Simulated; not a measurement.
# Single-point calculation of CeTe₂

CeTe₂ (P4/nmm, 6 atoms in the cell), computed with DFT, PBE, plane waves, PAW, Ueff = 40 eV on Ce f, no spin polarisation.

The structure was built on a prototype by a generator; it need not be a known phase. Some settings of this run were made unusual or wrong on purpose. Figures and captions count atoms from 1; the log counts them from 0 in places.

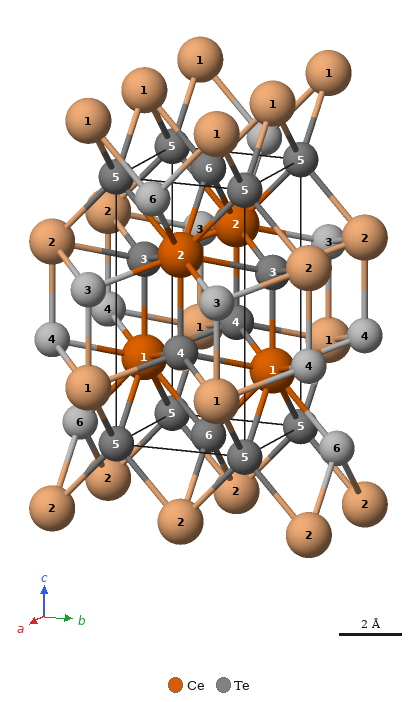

**Figure 1.** The structure as given in the input (ball-and-stick view of the cell of the calculation, seen slightly off an axis; neighbours outside the cell are drawn fainter; atoms are numbered from 1 in the order of the input).

### Input
```yaml
crystal:
  lattice:
    - [4.561479812886, 6.57625940506e-34, 0.0]
    - [6.57625940506e-34, 4.561479812886, 0.0]
    - [0.0, 0.0, 8.954886416674]
  atoms:
    - { symbol: Ce, position: [0.5, -4.50844208596e-37, 0.2672728393916] }
    - { symbol: Ce, position: [3.871956144413e-36, 0.5, 0.7327271606084] }
    - { symbol: Te, position: [0.5, 8.221276744986e-37, 0.6342459972362] }
    - { symbol: Te, position: [-8.380398230373e-36, 0.5, 0.3657540027638] }
    - { symbol: Te, position: [1.00776940745e-36, 3.447632183381e-37, -4.235978201125e-35] }
    - { symbol: Te, position: [0.5, 0.5, 1.193775674863e-34] }
basis:
  ecutwfc: 420
  ecutrho_ratio: 4
kpoints:
  mp_grid: { grid: [6, 6, 4] }
hamiltonian:
  xc: pbe
  hubbard: { sites: [{ species: Ce, l: f, u_eff: 40.0 }] }
scf:
  occupations: { method: gaussian, width: 0.05 }
  max_iter: 50
output:
  forces: true
  stress: true
```

Launch command:
```bash
dft run input.yaml --threads 8 --pin off --max-ram 12288MiB --backend cpu --events-out ev --progress --plain --runs-dir out
```

### The program's output
```
Ce: projections on atomic orbitals take those of the free atom [Kr 4d10] 4f1 5s2 5p6 5d1 6s2, of charge +0.00 (hamiltonian.pseudopotentials.projection_atoms); the dataset's partial waves leave at most 1.4e-5 of an orbital's norm unspanned inside its sphere
Te: projections on atomic orbitals take those of the free atom [Kr] 4d10 5s2 5p4, of charge +0.00 (hamiltonian.pseudopotentials.projection_atoms); the dataset's partial waves leave at most 7.8e-6 of an orbital's norm unspanned inside its sphere
band count auto-derived: 63, from the close of a first SCF at 53 (N_el = 88.0; filled up to band 44; 53 by the electrons, moments and atoms)
Engine: dft, aarch64-unknown-linux-gnu
Pseudopotentials: kind: paw
Pseudopotential: Ce, paw, valence charge 12, recommended cutoff 420 eV (normal), Ce.paw
Pseudopotential: Te, paw, valence charge 16, recommended cutoff 420 eV (normal), Te.paw
Functional definition: PBE
  parameter kappa = 0.804
  parameter beta = 0.06672455060314922
  exchange = pbe_x(kappa = kappa, mu = beta*pi^2/3)
  correlation = pbe_c(beta = beta)
Crystal: 6 atoms, lattice volume = 186.325 Å³
Basis set: ecut = 420 eV, 3669 PW (Γ), exchange–correlation on 64×64×120 points (8 copies of the dense FFT grid, shifted against one another)
Bands: 53, of which v1, the nominal top of the filled ones, is band 44 counted from 1 (43 counted from 0)
Symmetry: 16 space group operations
Space group: P4/nmm (ITA 129), of the structure as read, at distance tolerance 5.7e-5 Å
k-points: 30 of 144
Non-local potential: Ce, projectors of the file, l = 0: 3, l = 1: 2, l = 2: 2, l = 3: 3
Non-local potential: Te, projectors of the file, l = 0: 2, l = 1: 2, l = 2: 2, l = 3: 2
PAW form: soft (Blöchl's): semilocal exchange-correlation on the pseudo side does not see the compensation charge
PAW one-centre angular grid: Ce, 590 points (default); XC on 64 Gauss nodes
PAW one-centre angular grid: Te, 590 points (default); XC on 64 Gauss nodes
Initial density: superposition of atomic densities (chi_scale 0.1, normalization cell, long waves of neutral atoms under a Hubbard term (reshape's long-wave potential 0.12 eV rms, cloud 3.42 Å wide))
Initial wavefunctions: pseudopotential atomic-orbital guess
Functional: x = pbe(κ = 0.804, μ = 0.2195149727645171), c = pbe(β = 0.06672455060314922)
SCF iter   1: F=—  HF=-41076.818222 eV  |F-HF|=—  |Δ(HF+E_count)|=         —  Δρ=1.40e-1  dr2=2.06e1  ethr=3.10e-3  ⟨swp⟩=14.7  Hψ=9104  notcnv=0
preconditioner: auto → Kerker (q_TF=auto, 2.408 Å⁻¹)  [metal: Δε(μ)=0.031 eV  Ē_g=6.974 eV  σ=0.050 eV  W_gap=0.31  n_scr=46 (ndim 8)  ℏωp=15.4 eV  f_vac=0.001  D(μ)=4.90/eV (n_scr^D=38)]
SCF iter   2: F=—  HF=-41070.742442 eV  |F-HF|=—  |Δ(HF+E_count)|=    6.08e0  Δρ=7.71e-2  dr2=6.05e0  ethr=3.10e-3  ⟨swp⟩=3.5  Hψ=3880  notcnv=0  defer=78
SCF iter   3: F=—  HF=-41068.195530 eV  |F-HF|=—  |Δ(HF+E_count)|=    2.55e0  Δρ=8.88e-3  dr2=1.84e-1  ethr=3.10e-3  ⟨swp⟩=3.3  Hψ=3591  notcnv=0  defer=78
SCF iter   4: F=—  HF=-41068.220661 eV  |F-HF|=—  |Δ(HF+E_count)|=   2.51e-2  Δρ=2.16e-3  dr2=3.35e-2  ethr=2.10e-4  ⟨swp⟩=3.2  Hψ=3507  notcnv=0  defer=75
SCF iter   5: F=—  HF=-41068.217097 eV  |F-HF|=—  |Δ(HF+E_count)|=   3.56e-3  Δρ=9.69e-4  dr2=4.81e-3  ethr=3.80e-5  ⟨swp⟩=3.3  Hψ=2837  notcnv=0  defer=75
SCF iter   6: F=—  HF=-41068.216805 eV  |F-HF|=—  |Δ(HF+E_count)|=   2.92e-4  Δρ=3.40e-4  dr2=1.40e-3  ethr=5.47e-6  ⟨swp⟩=3.6  Hψ=3318  notcnv=0  defer=75
SCF iter   7: F=—  HF=-41068.216716 eV  |F-HF|=—  |Δ(HF+E_count)|=   9.00e-5  Δρ=1.12e-4  dr2=7.47e-5  ethr=1.60e-6  ⟨swp⟩=2.9  Hψ=2186  notcnv=0  defer=75
SCF iter   8: F=—  HF=-41068.216725 eV  |F-HF|=—  |Δ(HF+E_count)|=   9.95e-6  Δρ=3.83e-5  dr2=9.71e-6  ethr=8.49e-8  ⟨swp⟩=3.2  Hψ=3359  notcnv=0  defer=75
SCF iter   9: F=—  HF=-41068.216726 eV  |F-HF|=—  |Δ(HF+E_count)|=   3.76e-7  Δρ=1.67e-5  dr2=1.34e-6  ethr=1.10e-8  ⟨swp⟩=3.0  Hψ=2775  notcnv=0  defer=75
SCF iter  10: F=—  HF=-41068.216726 eV  |F-HF|=—  |Δ(HF+E_count)|=   1.98e-7  Δρ=7.02e-6  dr2=2.95e-7  ethr=1.52e-9  ⟨swp⟩=3.0  Hψ=2796  notcnv=0  defer=75
SCF iter  11: F=-41068.216726 eV  HF=-41068.216726 eV  |F-HF|=1.30e-9  |Δ(HF+E_count)|=   1.68e-8  Δρ=1.73e-6  dr2=7.69e-9  ethr=1.14e-10  ⟨swp⟩=16.6  Hψ=9928  notcnv=0
SCF 1, on 53 bands, converged in 11 iterations: F = -41068.216726 eV; the run's SCF on all bands comes behind
  greatest PAW one-centre occupation: 0.999 electrons in one spin orbital (limit 2), on the Ce atom at site 1 (counted from 0), in its partial waves of l = 0
The result of the SCF on 53 bands, without a stress, told ahead of the SCF on all bands, whose result is the run's:
SCF converged after 11 iterations
Free energy (F): -41068.216726 eV
Harris-Foulkes:  -41068.216726 eV  (|F-HF|=1.30e-9)
Internal energy: -41068.209510 eV  (E = F + TS)
E sigma→0 (E₀):  -41068.213118 eV
Entropy (-TS):   -0.007216 eV (-1.203 meV/atom)
Fermi energy:    12.145639 eV
--- Per-component energies (eV) ---
  E_band       = -1010.055394
  E_kinetic    = 1533.292128
  E_local      = -5552.272628  (includes V_loc(G=0)·N_el)
  E_nonlocal   = -1445.183183
  E_hartree    = 3410.532261
  E_xc         = -976.252359
  E_vxc        = -953.264986  (∫ρ·V_xc dr)
  E_hubbard    = 0.092643  (on-site DFT+U / exact-exchange correction)
  E_vhub       = 0.092626  (the Hubbard potential's part of the band-sum identity)
  E_paw        = -29561.684146  (= ΣΔE_a)
  E_vpaw       = -1413.787189  (= ΣTr[D̂ρ^β])
  E_aug_tail   = -0.000654  (compensation charges beyond the density's cutoff)
  E_ewald      = -8476.733571
  E_smearing   = -0.007216  (= −TS)
  E_closure    = 0.000000  (closes the sum)
  Σ components = -41068.216726   (vs F -41068.216726, Δ=0.00e0)
--- Forces (eV/Å), atoms counted from 1 ---
  atom   1  Ce     0.00000000     0.00000000    -0.68857932
  atom   2  Ce     0.00000000     0.00000000     0.68857932
  atom   3  Te     0.00000000     0.00000000    -0.19728291
  atom   4  Te     0.00000000     0.00000000     0.19728291
  atom   5  Te     0.00000000     0.00000000     0.00000000
  atom   6  Te     0.00000000     0.00000000    -0.00000000
  max |Σ_I F_I| component: 0.00e0 eV/Å
--- Band table (eV; the first three rows and the last of 30) ---
  k-point 0: bands = ["-27.0724", "-27.0724", "-25.4797", "-25.4524", "-25.4230", "-25.4094", "-25.4094", "-25.4028", "-25.3959", "-25.3953", "-25.3953", "-25.3733", "-25.0432", "-25.0412", "-25.0335", "-25.0326", "-25.0196", "-25.0196", "-25.0179", "-25.0176", "-25.0176", "-25.0173", "-9.3484", "-9.2863", "-9.2693", "-9.2693", "-9.2611", "-9.2611", "-1.2965", "0.3732", "0.8319", "2.1740", "7.0785", "7.2566", "7.2566", "7.9733", "8.9102", "9.1104", "9.1104", "10.4698", "10.4698", "10.8115", "11.1725", "11.6535", "11.6535", "11.8811", "12.0318", "12.2275", "13.2180", "13.6618", "13.7643", "13.7643", "14.1350"]
  k-point 1: bands = ["-27.0724", "-27.0723", "-25.4797", "-25.4524", "-25.4230", "-25.4094", "-25.4094", "-25.4028", "-25.3959", "-25.3953", "-25.3953", "-25.3733", "-25.0432", "-25.0412", "-25.0335", "-25.0325", "-25.0196", "-25.0196", "-25.0179", "-25.0176", "-25.0176", "-25.0173", "-9.3395", "-9.2955", "-9.2682", "-9.2682", "-9.2623", "-9.2623", "-1.2638", "0.2524", "0.9113", "2.1740", "6.9755", "7.2587", "7.2587", "8.3408", "8.8720", "9.0736", "9.0736", "10.5122", "10.5122", "10.5693", "10.9577", "11.7766", "11.7766", "12.0573", "12.1147", "12.1986", "13.2313", "13.4149", "13.6726", "13.6726", "13.9107"]
  k-point 2: bands = ["-27.0725", "-27.0723", "-25.4797", "-25.4524", "-25.4230", "-25.4094", "-25.4094", "-25.4028", "-25.3959", "-25.3953", "-25.3953", "-25.3733", "-25.0432", "-25.0412", "-25.0335", "-25.0325", "-25.0196", "-25.0196", "-25.0179", "-25.0176", "-25.0176", "-25.0173", "-9.3189", "-9.3164", "-9.2659", "-9.2659", "-9.2645", "-9.2645", "-1.2284", "0.1507", "0.9691", "2.1740", "6.8986", "7.2607", "7.2607", "8.8367", "8.9244", "9.0388", "9.0388", "9.7886", "10.5534", "10.5534", "11.1217", "11.9210", "11.9210", "12.1055", "12.1471", "12.4146", "13.1638", "13.2061", "13.5878", "13.5878", "13.6731"]
  k-point 29: bands = ["-27.0684", "-27.0684", "-25.4475", "-25.4475", "-25.4369", "-25.4369", "-25.4095", "-25.4095", "-25.3940", "-25.3940", "-25.3787", "-25.3787", "-25.0410", "-25.0410", "-25.0321", "-25.0321", "-25.0200", "-25.0200", "-25.0176", "-25.0176", "-25.0176", "-25.0176", "-9.3365", "-9.3365", "-9.3348", "-9.3348", "-9.2864", "-9.2864", "0.4479", "0.4479", "0.7708", "0.7708", "5.8429", "5.8429", "7.6876", "7.6876", "8.3395", "8.3395", "9.3501", "9.3501", "9.5287", "9.5287", "12.8183", "12.8183", "12.8452", "12.8452", "13.1562", "13.1562", "13.6395", "13.6395", "14.6799", "14.6799", "14.9785"]
Bands: 63, of which v1, the nominal top of the filled ones, is band 44 counted from 1 (43 counted from 0)
Initial density: handed on by an earlier stage of this run
iter 1 solved again at ethr=1.52e-7 eV; its pass at ethr=3.10e-3 eV (dr2=1.34e-4 eV) is discarded
SCF iter   1: F=—  HF=-41068.216728 eV  |F-HF|=—  |Δ(HF+E_count)|=         —  Δρ=1.82e-6  dr2=8.01e-9  ethr=1.52e-7  ⟨swp⟩=6.7  Hψ=19500  notcnv=0
eigensolver tolerance schedule: the retry pair's looser diagonalisation over-reported the residual by 16685.11 of it (diagonalisation noise at 4.47 of the residual, at the tolerance the schedule requests for it); recorded, not acted on — ethr = c·dr2/N_el stays at c = 1.0e-1
preconditioner: auto → Kerker (q_TF=auto, 2.408 Å⁻¹)  [metal: Δε(μ)=0.011 eV  Ē_g=8.809 eV  σ=0.050 eV  W_gap=0.12  n_scr=46 (ndim 8)  ℏωp=15.4 eV  f_vac=0.003  D(μ)=5.77/eV (n_scr^D=38)]
SCF iter   2: F=—  HF=-41068.216726 eV  |F-HF|=—  |Δ(HF+E_count)|=   2.42e-6  Δρ=1.21e-6  dr2=4.06e-9  ethr=9.10e-12  ⟨swp⟩=15.8  Hψ=12287  notcnv=0
SCF iter   3: F=-41068.216726 eV  HF=-41068.216726 eV  |F-HF|=2.84e-10  |Δ(HF+E_count)|=   1.75e-9  Δρ=5.08e-7  dr2=1.12e-9  ethr=4.61e-12  ⟨swp⟩=3.5  Hψ=6166  notcnv=0
SCF 2 converged in 3 iterations: F = -41068.216726 eV  dr2 = 1.12e-9
```

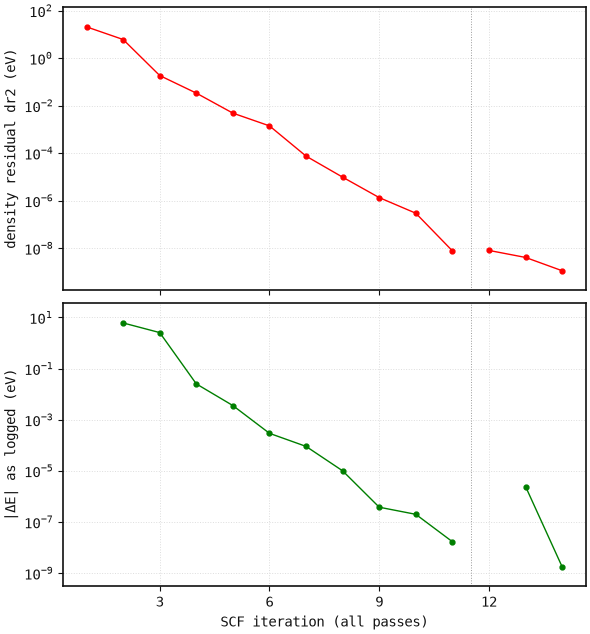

**Figure 2.** Convergence of the self-consistent field: density residual dr2 and size of the energy change against the SCF iteration. The dotted line parts a first SCF on fewer bands from the closing SCF on all bands, which starts from the first one's density. The passes take 11 and 3 iterations.

```
SCF converged after 14 iterations (11 of them on 53 bands)
Free energy (F): -41068.216726 eV
Harris-Foulkes:  -41068.216726 eV  (|F-HF|=2.84e-10)
Internal energy: -41068.209510 eV  (E = F + TS)
E sigma→0 (E₀):  -41068.213118 eV
Entropy (-TS):   -0.007216 eV (-1.203 meV/atom)
Fermi energy:    12.145631 eV
--- Per-component energies (eV) ---
  E_band       = -1010.056838
  E_kinetic    = 1533.292155
  E_local      = -5552.273383  (includes V_loc(G=0)·N_el)
  E_nonlocal   = -1445.183191
  E_hartree    = 3410.533042
  E_xc         = -976.252391
  E_vxc        = -953.265018  (∫ρ·V_xc dr)
  E_hubbard    = 0.092644  (on-site DFT+U / exact-exchange correction)
  E_vhub       = 0.092626  (the Hubbard potential's part of the band-sum identity)
  E_paw        = -29561.684162  (= ΣΔE_a)
  E_vpaw       = -1413.787066  (= ΣTr[D̂ρ^β])
  E_aug_tail   = -0.000654  (compensation charges beyond the density's cutoff)
  E_ewald      = -8476.733571
  E_smearing   = -0.007216  (= −TS)
  E_closure    = 0.000000  (closes the sum)
  Σ components = -41068.216726   (vs F -41068.216726, Δ=0.00e0)
--- Forces (eV/Å), atoms counted from 1 ---
  atom   1  Ce     0.00000000     0.00000000    -0.68858751
  atom   2  Ce     0.00000000     0.00000000     0.68858751
  atom   3  Te     0.00000000     0.00000000    -0.19728350
  atom   4  Te     0.00000000     0.00000000     0.19728350
  atom   5  Te     0.00000000     0.00000000     0.00000000
  atom   6  Te     0.00000000     0.00000000     0.00000000
  max |Σ_I F_I| component: 3.47e-18 eV/Å
--- Stress (GPa, compression-positive) ---
        0.015350       0.000000       0.000000
        0.000000       0.015350       0.000000
        0.000000       0.000000      -3.925265
  P = ⅓ Tr σ = -1.2982 GPa (-12.982 kbar)
--- Band table (eV; the first three rows and the last of 30) ---
  k-point 0: bands = ["-27.0724", "-27.0724", "-25.4797", "-25.4524", "-25.4229", "-25.4094", "-25.4094", "-25.4028", "-25.3958", "-25.3953", "-25.3953", "-25.3733", "-25.0432", "-25.0413", "-25.0335", "-25.0326", "-25.0197", "-25.0197", "-25.0180", "-25.0177", "-25.0177", "-25.0174", "-9.3484", "-9.2863", "-9.2693", "-9.2693", "-9.2611", "-9.2611", "-1.2965", "0.3731", "0.8319", "2.1740", "7.0785", "7.2566", "7.2566", "7.9733", "8.9102", "9.1104", "9.1104", "10.4698", "10.4698", "10.8115", "11.1725", "11.6535", "11.6535", "11.8811", "12.0318", "12.2274", "13.2180", "13.6618", "13.7642", "13.7642", "14.1350", "14.1350", "14.5252", "15.4280", "16.9792", "17.2628", "18.2064", "18.4422", "18.4422", "18.7172", "18.9899"]
  k-point 1: bands = ["-27.0725", "-27.0723", "-25.4797", "-25.4524", "-25.4229", "-25.4094", "-25.4094", "-25.4028", "-25.3958", "-25.3953", "-25.3953", "-25.3733", "-25.0432", "-25.0413", "-25.0335", "-25.0326", "-25.0197", "-25.0197", "-25.0180", "-25.0177", "-25.0177", "-25.0174", "-9.3395", "-9.2955", "-9.2682", "-9.2682", "-9.2623", "-9.2623", "-1.2638", "0.2523", "0.9113", "2.1740", "6.9755", "7.2587", "7.2587", "8.3408", "8.8720", "9.0736", "9.0736", "10.5122", "10.5122", "10.5693", "10.9577", "11.7765", "11.7765", "12.0573", "12.1147", "12.1986", "13.2312", "13.4149", "13.6726", "13.6726", "13.9107", "13.9107", "14.4892", "15.6627", "16.6971", "17.5383", "18.2738", "18.9372", "18.9372", "19.0311", "19.3186"]
  k-point 2: bands = ["-27.0725", "-27.0723", "-25.4797", "-25.4524", "-25.4229", "-25.4094", "-25.4094", "-25.4028", "-25.3958", "-25.3953", "-25.3953", "-25.3733", "-25.0432", "-25.0413", "-25.0335", "-25.0326", "-25.0197", "-25.0197", "-25.0180", "-25.0177", "-25.0177", "-25.0174", "-9.3189", "-9.3164", "-9.2659", "-9.2659", "-9.2645", "-9.2645", "-1.2284", "0.1507", "0.9691", "2.1740", "6.8986", "7.2607", "7.2607", "8.8367", "8.9244", "9.0388", "9.0388", "9.7886", "10.5534", "10.5534", "11.1217", "11.9210", "11.9210", "12.1055", "12.1471", "12.4146", "13.1638", "13.2060", "13.5878", "13.5878", "13.6731", "13.6731", "14.4906", "15.2117", "17.5660", "17.8118", "18.3483", "18.8177", "19.4333", "19.5937", "19.5937"]
  k-point 29: bands = ["-27.0684", "-27.0684", "-25.4475", "-25.4475", "-25.4369", "-25.4369", "-25.4095", "-25.4095", "-25.3940", "-25.3940", "-25.3787", "-25.3787", "-25.0410", "-25.0410", "-25.0322", "-25.0322", "-25.0201", "-25.0201", "-25.0177", "-25.0177", "-25.0177", "-25.0177", "-9.3365", "-9.3365", "-9.3348", "-9.3348", "-9.2864", "-9.2864", "0.4479", "0.4479", "0.7708", "0.7708", "5.8429", "5.8429", "7.6876", "7.6876", "8.3395", "8.3395", "9.3501", "9.3501", "9.5287", "9.5287", "12.8183", "12.8183", "12.8452", "12.8452", "13.1561", "13.1561", "13.6395", "13.6395", "14.6799", "14.6799", "14.9785", "14.9785", "15.5463", "15.5463", "17.6705", "17.6705", "18.3175", "18.3175", "19.1357", "19.1357", "20.7609"]
Occupation matrices written to [file]
```

### Outcome

| quantity | value |
| --- | --- |
| outcome | converged |
| space group (tolerance 0.01 Å) | P4/nmm (129) |
| electrons treated | 88 |
| free energy | −41068.2167 eV |
| Fermi energy | 12.146 eV |
| pressure | −1.30 GPa |
| largest force (length of the vector) | 0.689 eV/Å |
| hardware | 8 threads of Arm Neoverse V1, 24 GiB of memory available, shared host |
| wall time | 9.8 s (CPU time 74 s) |
| peak memory | 1.1 GiB |

### What went wrong

The input was spoiled on purpose: an enormous or negative U (`hamiltonian.hubbard`). Such a U drives the occupations to unphysical values. The run converged all the same; its numbers are those of the faulty input and shouldn't be used.
